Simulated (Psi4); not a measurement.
**Run report: GaH3 (charge −1), single-point calculation**

- system: GaH3, charge −1, multiplicity 2
- method: MP2/def2-TZVPPD, UHF (Psi4 1.11)

The geometry is that of the parent species in another charge or spin state. The geometry comes from this level: PBE0-D4/def2-TZVP.

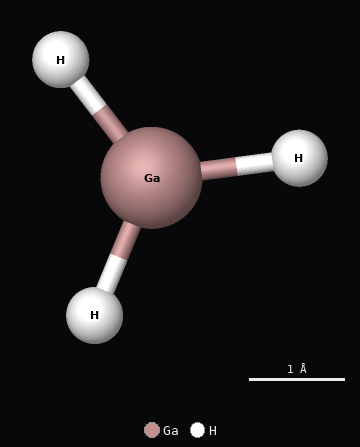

**Figure 1.** The input geometry (ball-and-stick view, seen on its broad side). Sticks mark near contacts.

### Input file (run.py)
```python
import numpy as np
from ase.calculators.psi4 import Psi4
from ase import Atoms

mol = Atoms(['Ga', 'H', 'H', 'H'], positions=[
    [0.013400, -0.014900, -0.004600],
    [1.252400, 0.343800, 0.887700],
    [-0.552100, -1.477800, -0.009700],
    [-0.658400, 1.088700, -0.893700],
])
calc = Psi4(atoms=mol, method='mp2', basis='def2-TZVPPD', memory='2200MB', num_threads=1, charge=-1, multiplicity=2, label='gah3', reference='uhf')
calc.psi4.set_options({'puream': True, 'e_convergence': 1e-09, 'd_convergence': 1e-08, 'scf_type': 'pk', 'num_frozen_docc': 9, 'mp2_type': 'conv', 'maxiter': 100})
mol.calc = calc

print(f'energy: {mol.get_potential_energy():.6f} eV')
```

Run on 1 thread of Intel Xeon (Granite Rapids), 64 GiB of memory available, shared host.

Launched with:
```bash
python run.py
```

### Log
```
=> Loading Basis Set <=

    Name: DEF2-TZVPPD
    Role: ORBITAL
    Keyword: BASIS

         ---------------------------------------------------------
                                   SCF
                              UHF Reference
                        1 Threads,   2098 MiB Core
         ---------------------------------------------------------

  ==> Geometry <==

    Molecular point group: c1
    Full point group: C1

    Geometry (in Angstrom), charge = -1, multiplicity = 2:

       Center              X                  Y                   Z               Mass
    ------------   -----------------  -----------------  -----------------  -----------------
         GA          -0.000023812720     0.000008404489     0.000026614217    68.925573500000
         H            1.238976187280     0.358708404489     0.892326614217     1.007825032230
         H           -0.565523812720    -1.462891595511    -0.005073385783     1.007825032230
         H           -0.671823812720     1.103608404489    -0.889073385783     1.007825032230

  Running in c1 symmetry.

  Rotational constants: A =      4.53335  B =      4.53309  C =      2.26661 [cm^-1]
  Rotational constants: A = 135906.45344  B = 135898.64237  C =  67951.31415 [MHz]
  Nuclear repulsion =   31.962558411197463

  Charge       = -1
  Multiplicity = 2
  Electrons    = 35
  Nalpha       = 18
  Nbeta        = 17

  ==> Algorithm <==

  SCF Algorithm Type is PK.
  DIIS enabled.
  MOM disabled.
  Fractional occupation disabled.
  Guess Type is SAD.
  Energy threshold   = 1.00e-09
  Density threshold  = 1.00e-08
  Integral threshold = 1.00e-12

  ==> Primary Basis <==

  Basis Set: DEF2-TZVPPD
    Blend: DEF2-TZVPPD
    Number of shells: 39
    Number of basis functions: 105
    Number of Cartesian functions: 116
    Spherical Harmonics?: true
    Max angular momentum: 3

  ==> Integral Setup <==

  Using in-core PK algorithm.
   Calculation information:
      Number of atoms:                   4
      Number of AO shells:              39
      Number of primitives:             67
      Number of atomic orbitals:       116
      Number of basis functions:       105

      Integral cutoff                 1.00e-12
      Number of threads:                 1

  Performing in-core PK
  Using 30974790 doubles for integral storage.
  We computed 304291 shell quartets total.
  Whereas there are 304590 unique shell quartets.

  ==> DiskJK: Disk-Based J/K Matrices <==

    J tasked:                  Yes
    K tasked:                  Yes
    wK tasked:                  No
    Memory [MiB]:             1573
    Schwarz Cutoff:          1E-12

  Minimum eigenvalue in the overlap matrix is 3.8556173688E-04.
  Reciprocal condition number of the overlap matrix is 6.4215349991E-05.
    Using symmetric orthogonalization.

  ==> Pre-Iterations <==

  SCF Guess: Superposition of Atomic Densities via on-the-fly atomic UHF (no occupation information).

   -------------------------
    Irrep   Nso     Nmo
   -------------------------
     A        105     105
   -------------------------
    Total     105     105
   -------------------------

  ==> Iterations <==

                        Total Energy        Delta E     RMS |[F,P]|

   @UHF iter SAD: -1920.67297318113583   -1.92067e+03   0.00000e+00
   @UHF iter   1: -1922.93447234692053   -2.26150e+00   2.98276e-02 ADIIS/DIIS
   @UHF iter   2: -1869.93775460305983    5.29967e+01   8.90262e-02 ADIIS/DIIS
   @UHF iter   3: -1924.46253351128416   -5.45248e+01   1.76107e-02 ADIIS/DIIS
   @UHF iter   4: -1924.91426705863068   -4.51734e-01   4.01428e-03 ADIIS/DIIS
   @UHF iter   5: -1924.94105815044577   -2.67911e-02   7.91585e-04 ADIIS/DIIS
   @UHF iter   6: -1924.94278135525974   -1.72320e-03   4.58942e-05 DIIS
   @UHF iter   7: -1924.94282969451774   -4.83393e-05   2.24261e-05 DIIS
   @UHF iter   8: -1924.94284012883395   -1.04343e-05   4.64209e-06 DIIS
   @UHF iter   9: -1924.94284070739900   -5.78565e-07   1.95099e-06 DIIS
   @UHF iter  10: -1924.94284080119564   -9.37966e-08   6.51358e-07 DIIS
   @UHF iter  11: -1924.94284080837588   -7.18023e-09   1.57704e-07 DIIS
   @UHF iter  12: -1924.94284080902139   -6.45514e-10   5.39376e-08 DIIS
   @UHF iter  13: -1924.94284080915008   -1.28694e-10   1.36900e-08 DIIS
   @UHF iter  14: -1924.94284080916077   -1.06866e-11   6.11721e-09 DIIS
  Energy and wave function converged.

  ==> Post-Iterations <==

   @Spin Contamination Metric:   1.579400740E-02
   @S^2 Expected:                7.500000000E-01
   @S^2 Observed:                7.657940074E-01
   @S   Expected:                5.000000000E-01
   @S   Observed:                5.000000000E-01

    Orbital Energies [Eh]
    ---------------------

    Alpha Occupied:

       1A   -378.562642     2A    -47.915704     3A    -42.245272
       4A    -42.242058     5A    -42.242058     6A     -6.142583
       7A     -4.238472     8A     -4.233406     9A     -4.233406
      10A     -0.945952    11A     -0.944158    12A     -0.944158
      13A     -0.943364    14A     -0.943364    15A     -0.387969
      16A     -0.204304    17A     -0.204294    18A      0.006566

    Alpha Virtual:

      19A      0.195423    20A      0.252632    21A      0.255728
      22A      0.255729    23A      0.264938    24A      0.264939
      25A      0.315679    26A      0.315681    27A      0.380153
      28A      0.435906    29A      0.442039    30A      0.442046
      31A      0.486772    32A      0.486773    33A      0.492715
      34A      0.494315    35A      0.527872    36A      0.527875
      37A      0.595881    38A      0.599598    39A      0.599604
      40A      0.623039    41A      0.686005    42A      0.686012
      43A      0.723195    44A      0.831090    45A      0.831092
      46A      0.915383    47A      0.983772    48A      0.983784
      49A      1.184497    50A      1.197690    51A      1.197691
      52A      1.277022    53A      1.296500    54A      1.296504
      55A      1.375736    56A      1.383395    57A      1.383407
      58A      1.480910    59A      1.480919    60A      1.569453
      61A      1.569470    62A      1.610538    63A      1.648508
      64A      1.665445    65A      1.665460    66A      1.823266
      67A      1.969939    68A      2.024220    69A      2.024253
      70A      2.904770    71A      2.918762    72A      2.918765
      73A      2.981799    74A      2.981805    75A      3.330550
      76A      3.351184    77A      3.351196    78A      3.691177
      79A      3.766371    80A      3.766374    81A      3.824930
      82A      3.824942    83A      3.845612    84A      3.862161
      85A      4.036416    86A      4.036442    87A      4.098581
      88A      4.163593    89A      4.163606    90A      4.335586
      91A      4.384168    92A      4.446545    93A      4.446583
      94A      4.512769    95A      4.550304    96A      4.550314
      97A      4.553286    98A      4.553300    99A      4.624843
     100A      4.624910   101A      4.881053   102A      4.940211
     103A      5.207730   104A      5.207801   105A      6.677646

    Beta Occupied:

       1A   -378.561394     2A    -47.915927     3A    -42.243789
       4A    -42.242421     5A    -42.242421     6A     -6.141306
       7A     -4.234114     8A     -4.234114     9A     -4.233239
      10A     -0.947303    11A     -0.944535    12A     -0.944535
      13A     -0.943398    14A     -0.943398    15A     -0.358273
      16A     -0.212677    17A     -0.212667

    Beta Virtual:

      18A      0.202606    19A      0.258285    20A      0.258286
      21A      0.274850    22A      0.276153    23A      0.276475
      24A      0.276476    25A      0.318894    26A      0.318895
      27A      0.388408    28A      0.449530    29A      0.449536
      30A      0.472503    31A      0.494132    32A      0.502707
      33A      0.502709    34A      0.512618    35A      0.534374
      36A      0.534377    37A      0.629136    38A      0.629141
      39A      0.636576    40A      0.651099    41A      0.689202
      42A      0.689209    43A      0.740601    44A      0.836855
      45A      0.836857    46A      0.918526    47A      0.991244
      48A      0.991257    49A      1.182784    50A      1.211225
      51A      1.211226    52A      1.292731    53A      1.297483
      54A      1.297487    55A      1.395286    56A      1.401753
      57A      1.401765    58A      1.499645    59A      1.499654
      60A      1.569979    61A      1.569995    62A      1.626267
      63A      1.649884    64A      1.677730    65A      1.677746
      66A      1.832738    67A      1.972159    68A      2.026310
      69A      2.026343    70A      2.915767    71A      2.927878
      72A      2.927881    73A      2.984420    74A      2.984426
      75A      3.324728    76A      3.346215    77A      3.346228
      78A      3.690023    79A      3.765199    80A      3.765202
      81A      3.823885    82A      3.823898    83A      3.844087
      84A      3.872904    85A      4.033791    86A      4.033817
      87A      4.101998    88A      4.163140    89A      4.163152
      90A      4.330558    91A      4.381965    92A      4.442175
      93A      4.442213    94A      4.509577    95A      4.547488
      96A      4.547499    97A      4.552218    98A      4.552232
      99A      4.624743   100A      4.624814   101A      4.877991
     102A      4.938352   103A      5.205851   104A      5.205923
     105A      6.681716

    Final Occupation by Irrep:
              A
    DOCC [    17 ]
    SOCC [     1 ]
    NA   [    18 ]
    NB   [    17 ]

  @UHF Final Energy: -1924.94284080916077

   => Energetics <=

    Nuclear Repulsion Energy =             31.9625584111974632
    One-Electron Energy =               -2758.6886882734193023
    Two-Electron Energy =                 801.7832890530612531
    Total Energy =                      -1924.9428408091607707

  UHF NO Occupations:
  HONO-2 :   16  A 1.9989818
  HONO-1 :   17  A 1.9942102
  HONO-0 :   18  A 1.0000000
  LUNO+0 :   19  A 0.0057898
  LUNO+1 :   20  A 0.0010182
  LUNO+2 :   21  A 0.0010181
  LUNO+3 :   22  A 0.0000342

Computation Completed

Properties will be evaluated at   0.000000,   0.000000,   0.000000 [a0]

Properties computed using the SCF density matrix

 Multipole Moments:

 ------------------------------------------------------------------------------------
     Multipole            Electronic (a.u.)      Nuclear  (a.u.)        Total (a.u.)
 ------------------------------------------------------------------------------------

 L = 1.  Multiply by 2.5417464519 to convert [e a0] to [Debye]
 Dipole X            :          0.0006122            0.0016826            0.0022948
 Dipole Y            :         -0.0003114           -0.0005938           -0.0009052
 Dipole Z            :         -0.0011147           -0.0018805           -0.0029952
 Magnitude           :                                                    0.0038803

 ------------------------------------------------------------------------------------

	total time  =          2 seconds =       0.03 minutes
 MINTS: Wrapper to libmints.

   Calculation information:
      Number of threads:                 1
      Number of atoms:                   4
      Number of AO shells:              39
      Number of SO shells:              39
      Number of primitives:             67
      Number of atomic orbitals:       116
      Number of basis functions:       105

      Number of irreps:                  1
      Integral cutoff                 1.00e-12
      Number of functions per irrep: [ 105 ]

 OEINTS: Overlap, kinetic, potential, dipole, and quadrupole integrals
         stored in file 35.

      Computing two-electron integrals...done
      Computed 14419983 non-zero two-electron integrals.
        Stored in file 33.

  Module OCC Options:
  ----------------------------------------------------------------------------
  ACTIVE                        => (empty)
  BASIS_RELATIVISTIC            => (empty)
  BENCH                         => (empty)
  CACHELEVEL                    => (empty)
  CCL_ENERGY                    => (empty)
  CC_MAXITER                    => (empty)
  CC_TYPE                       => (empty)
  CEPA_OS_SCALE                 => (empty)
  CEPA_SOS_SCALE                => (empty)
  CEPA_SS_SCALE                 => (empty)
  CEPA_TYPE                     => (empty)
  CI_TYPE                       => (empty)
  CUBEPROP_BASIS_FUNCTIONS      => (empty)
  CUBEPROP_FILEPATH             => (empty)
  CUBEPROP_ISOCONTOUR_THRESHOLD => (empty)
  CUBEPROP_ORBITALS             => (empty)
  CUBEPROP_TASKS                => (empty)
  CUBIC_BASIS_TOLERANCE         => (empty)
  CUBIC_BLOCK_MAX_POINTS        => (empty)
  CUBIC_GRID_OVERAGE            => (empty)
  CUBIC_GRID_SPACING            => (empty)
  CUTOFF                        => (empty)
  DDX                           => (empty)
  DEBUG                         => (empty)
  DERTYPE                       => (empty)
  DF_BASIS_CC                   => (empty)
  DIE_IF_NOT_CONVERGED          => (empty)
  DIIS_MAX_VECS                 => (empty)
  DIIS_MIN_VECS                 => (empty)
  DKH_ORDER                     => (empty)
  DOCC                          => (empty)
  DO_DIIS                       => (empty)
  DO_LEVEL_SHIFT                => (empty)
  DO_SCS                        => (empty)
  DO_SOS                        => (empty)
  E3_SCALE                      => (empty)
  EA_POLES                      => (empty)
  EKT_EA                        => (empty)
  EKT_IP                        => (empty)
  EP_EA_POLES                   => (empty)
  EP_IP_POLES                   => (empty)
  EP_MAXITER                    => (empty)
  EXTERNAL_POTENTIAL_SYMMETRY   => (empty)
  E_CONVERGENCE                 => 1e-09           !
  FREEZE_CORE                   => (empty)
  FREEZE_CORE_POLICY            => (empty)
  FROZEN_DOCC                   => (empty)
  FROZEN_UOCC                   => (empty)
  INTEGRAL_PACKAGE              => (empty)
  IP_POLES                      => (empty)
  LEVEL_SHIFT                   => (empty)
  LITERAL_CFOUR                 => (empty)
  LS_THC_BASIS_TOLERANCE        => (empty)
  LS_THC_DF                     => (empty)
  LS_THC_PRUNING_SCHEME         => (empty)
  LS_THC_RADIAL_POINTS          => (empty)
  LS_THC_SPHERICAL_POINTS       => (empty)
  LS_THC_S_EPSILON              => (empty)
  LS_THC_WEIGHTS_TOLERANCE      => (empty)
  MAT_NUM_COLUMN_PRINT          => (empty)
  MAX_MOGRAD_CONVERGENCE        => (empty)
  MAX_RADIAL_MOMENT             => (empty)
  MBIS_D_CONVERGENCE            => (empty)
  MBIS_MAXITER                  => (empty)
  MBIS_PRUNING_SCHEME           => (empty)
  MBIS_RADIAL_POINTS            => (empty)
  MBIS_SPHERICAL_POINTS         => (empty)
  MOGRAD_DAMPING                => (empty)
  MOLDEN_WITH_VIRTUAL           => (empty)
  MO_MAXITER                    => (empty)
  MO_READ                       => (empty)
  MO_STEP_MAX                   => (empty)
  MO_WRITE                      => (empty)
  MP2_OS_SCALE                  => (empty)
  MP2_SOS_SCALE                 => (empty)
  MP2_SOS_SCALE2                => (empty)
  MP2_SS_SCALE                  => (empty)
  MP2_TYPE                      => CONV            !
  MP_TYPE                       => (empty)
  NAT_ORBS                      => (empty)
  NUM_FROZEN_DOCC               => 9               !
  NUM_FROZEN_UOCC               => (empty)
  NUM_GPUS                      => (empty)
  OCC_ORBS_PRINT                => (empty)
  OEPROP                        => (empty)
  OPT_METHOD                    => (empty)
  ORBITAL_OPTIMIZER_PACKAGE     => (empty)
  ORB_OPT                       => FALSE           !
  ORB_RESP_SOLVER               => (empty)
  ORTH_TYPE                     => (empty)
  OS_SCALE                      => (empty)
  PARENT_SYMMETRY               => (empty)
  PCG_BETA_TYPE                 => (empty)
  PCG_CONVERGENCE               => (empty)
  PCG_MAXITER                   => (empty)
  PCM                           => (empty)
  PE                            => (empty)
  PRINT                         => (empty)
  PRINT_NOONS                   => (empty)
  PROPERTIES                    => (empty)
  PROPERTIES_ORIGIN             => (empty)
  PUREAM                        => TRUE            !
  QC_MODULE                     => (empty)
  RAS1                          => (empty)
  RAS2                          => (empty)
  RAS3                          => (empty)
  RAS4                          => (empty)
  RELATIVISTIC                  => (empty)
  RELAXED                       => (empty)
  REMP_A                        => (empty)
  RESTRICTED_DOCC               => (empty)
  RESTRICTED_UOCC               => (empty)
  RMS_MOGRAD_CONVERGENCE        => (empty)
  R_CONVERGENCE                 => (empty)
  SCF_TYPE                      => PK              !
  SCREENING                     => (empty)
  SCS_TYPE                      => (empty)
  SOCC                          => (empty)
  SOS_TYPE                      => (empty)
  SPIN_SCALE_TYPE               => NONE            !
  SS_SCALE                      => (empty)
  SYMMETRIZE                    => (empty)
  TPDM_ABCD_TYPE                => (empty)
  WFN                           => (empty)
  WFN_TYPE                      => OMP2            !
  WRITER_FILE_LABEL             => (empty)
  ZORA_BASIS_TOLERANCE          => (empty)
  ZORA_NR_DEBUG                 => (empty)
  ZORA_PRUNING_SCHEME           => (empty)
  ZORA_RADIAL_POINTS            => (empty)
  ZORA_SPHERICAL_POINTS         => (empty)

 ==============================================================================
 ==============================================================================
 ==============================================================================

                             MP2

 ==============================================================================
 ==============================================================================
 ==============================================================================

	MO spaces per irreps...

	IRREP   FC   AOCC  BOCC  AVIR    BVIR  FV
	==========================================
	   A     9     9     8    87     88     0
	==========================================

	Computing MP2 energy using SCF MOs (Canonical MP2)...
	==============================================================================
	Nuclear Repulsion Energy (a.u.)    :    31.96255841119746
	SCF Energy (a.u.)                  : -1924.94284080916077
	REF Energy (a.u.)                  : -1924.94284080916077
	Alpha-Alpha Contribution (a.u.)    :    -0.04175500708942
	Alpha-Beta Contribution (a.u.)     :    -0.19140543545817
	Beta-Beta Contribution (a.u.)      :    -0.02985853145027
	Scaled_SS Correlation Energy (a.u.):    -0.02387117951323
	Scaled_OS Correlation Energy (a.u.):    -0.22968652254980
	SCS-MP2 Total Energy (a.u.)        : -1925.19639851122383
	SOS-MP2 Total Energy (a.u.)        : -1925.17252733171063
	SCSN-MP2 Total Energy (a.u.)       : -1925.06888063699057
	SCS-MP2-VDW Total Energy (a.u.)    : -1925.22364653581712
	SOS-PI-MP2 Total Energy (a.u.)     : -1925.21080841880212
	MP2 Correlation Energy (a.u.)      :    -0.26301897399786
	MP2 Total Energy (a.u.)            : -1925.20585978315853
	==============================================================================

	total time  =          2 seconds =       0.03 minutes
```

### Standard output
```
energy: -52387.519827 eV
```

### Summary

```tsv
quantity	value
outcome	converged
total energy	−1925.205860 hartree
SCF energy	−1924.942841 hartree
MP2 energy	−1925.205860 hartree
correlation energy	−0.263019 hartree
basis functions	105
⟨S²⟩	0.766
wall time	6.9 s
peak memory	0.71 GiB
```

### Notes

Further notes kept with the run: unbound anion.
